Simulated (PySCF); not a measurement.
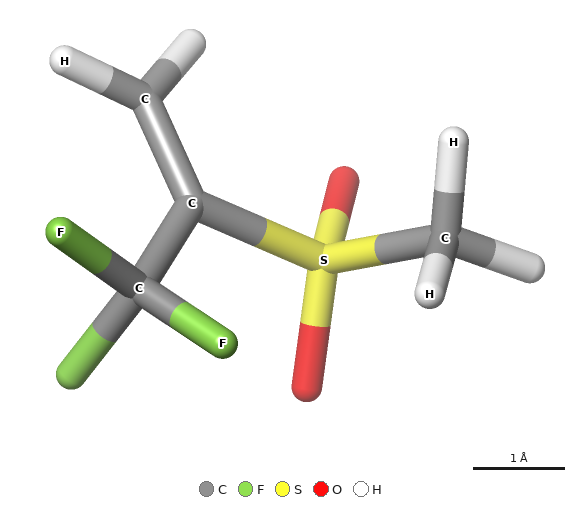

C$_{4}$H$_{5}$F$_{3}$O$_{2}$S, before the relaxation. A stick model, seen from a free direction.

The start comes from GFN2-xTB. Its atoms were then displaced at random by about 0.01 Å.

The calculation used PySCF, PBE0-D3(BJ)/def2-SVP geometry optimisation, gas phase.

```xyz
15

C     0.9549    1.6836   -0.3257
C     0.6461    0.4942    0.1046
C     1.6182   -0.6205    0.1996
F     2.7281   -0.4425   -0.6103
F     1.0895   -1.8012   -0.1518
F     2.1265   -0.7586    1.4364
S    -1.0010    0.1115    0.7500
C    -1.7821   -0.8153   -0.5883
O    -0.8578   -0.7127    1.9206
O    -1.6870    1.3684    0.8967
H     0.1474    2.4515   -0.3115
H     1.9175    1.9927   -0.6843
H    -1.8368   -0.1861   -1.4763
H    -2.8254   -1.0327   -0.2518
H    -1.2535   -1.7497   -0.7423
```

Question: What does the optimiser find from here?

Answer: After 16 geometry steps the energy has fallen by 5.56 kcal/mol. F5 moves most after the best rigid fit: 0.34 Å. By element the largest moves are F 0.34 Å, O 0.21 Å, H 0.16 Å, C 0.09 Å, S 0.07 Å. Some distances before and after: C3–F4 1.385 → 1.334 Å, C1–C2 1.302 → 1.330 Å, S7–C8 1.806 → 1.780 Å, C2–C3 1.482 → 1.506 Å. Among the angles between lasting bonds that change: C2–C1–H12 125.9° → 121.0°, C1–C2–S7 121.8° → 117.9°, C3–C2–S7 114.5° → 118.4°. The run took 7.4 min on 1 thread of Arm Neoverse N1, with other jobs on the host.

The structure at the end:

```xyz
15

C     0.9435    1.7147   -0.2894
C     0.6418    0.4770    0.0924
C     1.6433   -0.6461    0.1400
F     2.7721   -0.2994   -0.4797
F     1.1665   -1.7373   -0.4775
F     1.9491   -0.9891    1.3816
S    -1.0181    0.1710    0.7186
C    -1.7879   -0.8621   -0.5094
O    -0.8786   -0.6021    1.9444
O    -1.7070    1.4568    0.7030
H     0.1704    2.4875   -0.2619
H     1.9533    1.9713   -0.6184
H    -1.8204   -0.3218   -1.4634
H    -2.8042   -1.0309   -0.1266
H    -1.2389   -1.8068   -0.5882
```

The end point in the same view:

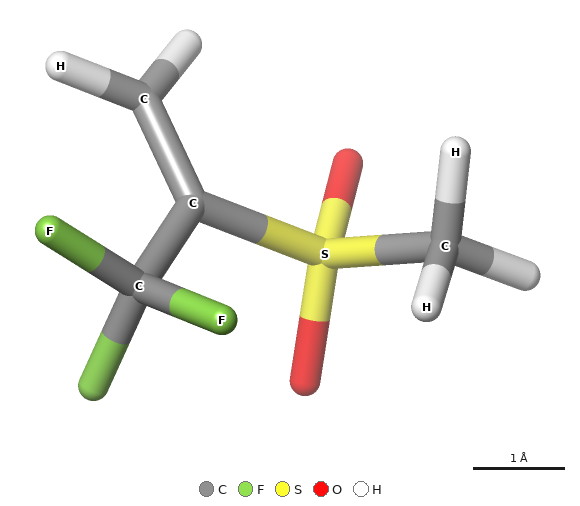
